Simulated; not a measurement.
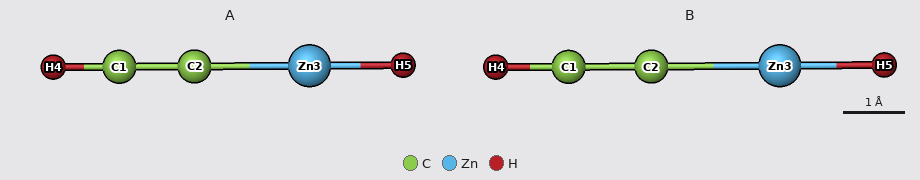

Two geometries of C₂H₂Zn, drawn at one scale. One is the start of a relaxation, the other its converged end. A ball-and-stick model, seen at a tilt.

Level of theory: RKS PBE-D4/def2-SVP. (force threshold 0.03 eV/Å; at most 250 steps)

> Which geometry has the lower energy?

Structure A is the relaxed one. H5 moves most after the best rigid fit: 0.35 Å. Largest moves by element: H 0.35 Å, C 0.18 Å, Zn 0.17 Å. Near-neighbour distances that change, for instance: C2–Zn3 2.108 → 1.887 Å, Zn3–H5 1.711 → 1.534 Å, C1–C2 1.356 → 1.232 Å, C1–H4 1.194 → 1.083 Å. After 4 geometry steps the energy has fallen by 28.3 kcal/mol. Largest force component: 5.6 eV/Å at the start, 0.011 eV/Å at the end.

Timing: the run behind this (5 atoms in its input) took 3.3 s on 2 threads of Intel Xeon 6975P-C. The host was shared, so the time is rough. The program was a development build.
